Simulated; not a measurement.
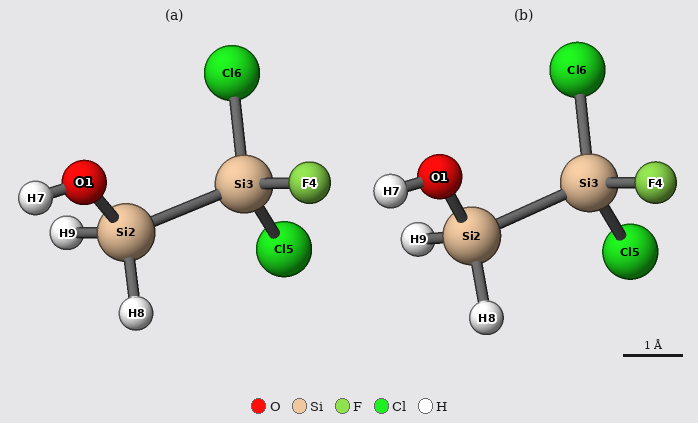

The structure of Si2H3OCl2F (coarse preliminary run) before (left) and after (right) a relaxation, at one scale.

Style: ball-and-stick. Shown at a tilt.

The start comes from a force field.

These are results of RKS PBE-D4/def2-SVP, not measurements. Set-up: force threshold 0.03 eV/Å; at most 200 steps.

**Summarise the run.**

The energy falls by 32.4 kJ/mol in 5 accepted moves (6 points after the start). Largest force component: 3.8 eV/Å at the start, 0.008 eV/Å at the end. The line search rejected the trial step at point 3 of the run, counted from 0. The largest moves after the best rigid fit, 0.17 Å, are those of O1 and H9. By element the largest moves are O 0.17 Å, H 0.17 Å, Cl 0.14 Å, Si 0.09 Å, F 0.06 Å. Among the contacts that change: Si3–F4 1.688 → 1.632 Å, O1–H7 0.919 → 0.973 Å, Si3–Cl5 2.030 → 2.072 Å, O1–Si2 1.715 → 1.681 Å. Bond angles that change, for instance: O1–Si2–Si3 116.5° → 106.0°, O1–Si2–H8 104.2° → 113.2°, O1–Si2–H9 105.1° → 113.2°.

Timing: a run of the calculation behind this (9 atoms in its input) needed 12 s of wall time on 4 threads of AMD EPYC 7R13. The command was `dft run in.yaml --threads 4 --pin off --events-out ev --progress --plain --max-ram 10444MiB`. The host was shared, and the program was a development build.
